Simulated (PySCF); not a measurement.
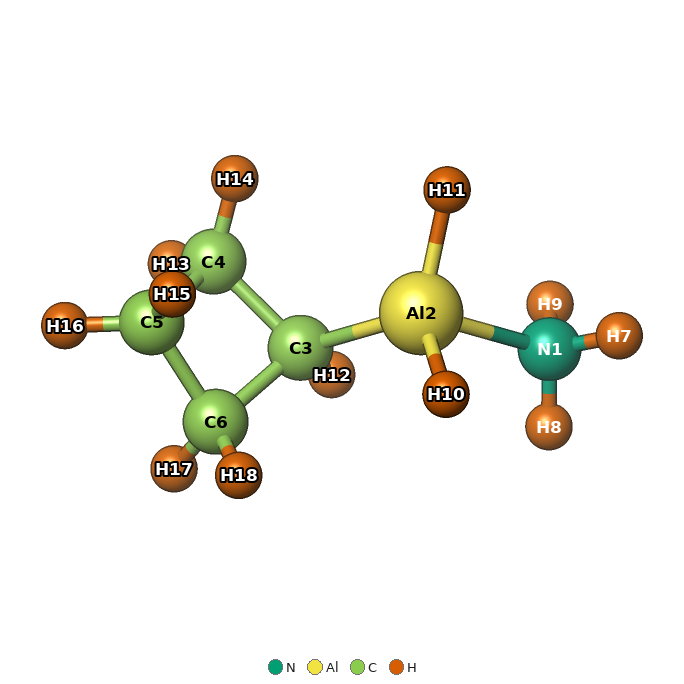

Computed geometry: PBE0-D3(BJ)/def2-SVP optimisation. No frequency run is at hand to confirm it as a minimum. Electric field gradients from the ground-state density, PBE0/pcSseg-1 in acetonitrile (IEF-PCM) (PySCF 2.14.0), non-relativistic apart from any core potentials.

Give the largest field-gradient component, the quadrupole coupling constant and the asymmetry for 14N at N1 (Q = 20.44 mb), 27Al at Al2 (Q = 146.6 mb).

```tsv
atom	V_zz (a.u.)	e²qQ/h (MHz)	η
N1	−0.593	−2.85	0.00
Al2	0.741	25.5	0.19
```

The PBE0/pcSseg-1 NMR shielding run behind this (18 atoms in its input) took 39 s (wall time) on one thread (processor not recorded).
